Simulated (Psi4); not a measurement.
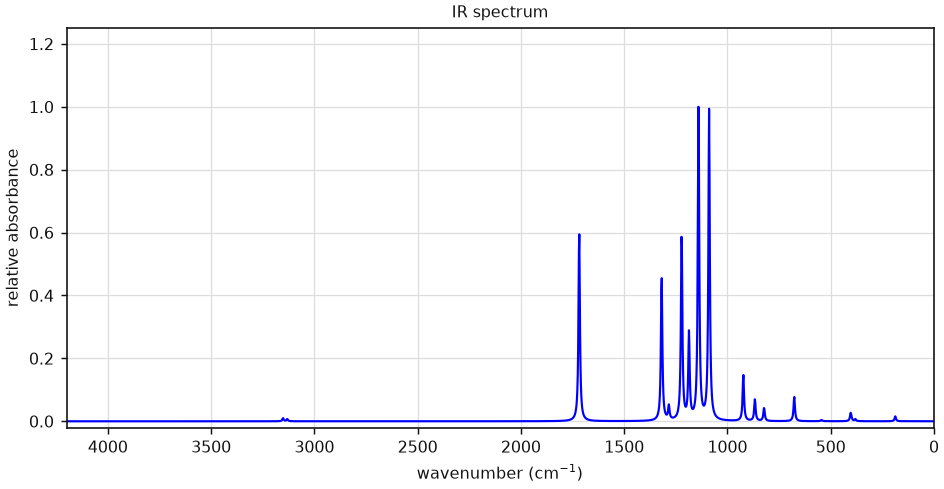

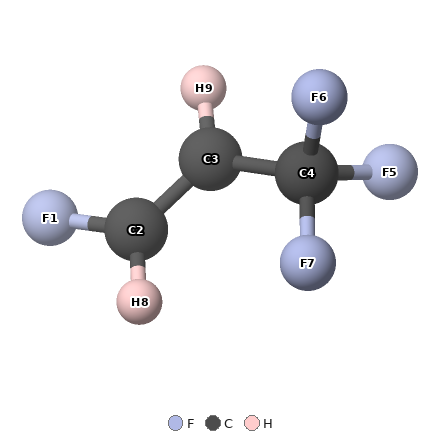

Infrared spectrum of C₃H₂F₄, SMILES F/C=C/C(F)(F)F. Unscaled harmonic wavenumbers and double-harmonic intensities, PBE/def2-SVP (dispersion D3(BJ)) with Psi4, at a geometry relaxed at this level, isolated molecule. Modes within 2 cm⁻¹ of each other count as one line, with their intensities summed. Lorentzian lines of 8 cm⁻¹ full width. Close modes add up in the curve.

> Which lines are the most intense?

1139.8 cm⁻¹ (285.5 km/mol), 1088.7 cm⁻¹ (280.5 km/mol) and 1717.6 cm⁻¹ (172.0 km/mol).

> Which is the highest mode?

3151.6 cm⁻¹ (2.8 km/mol), a very weak line.

Known limits of this run: double-zeta basis.

Time and hardware: the Psi4 run behind this (9 atoms in its input) took 5.3 min of wall time on one thread of Intel Xeon 6975P-C (Granite Rapids). Launch command: `psi4 -i c3h2f4.in -o c3h2f4.out -n 1`. The host was shared with other jobs.
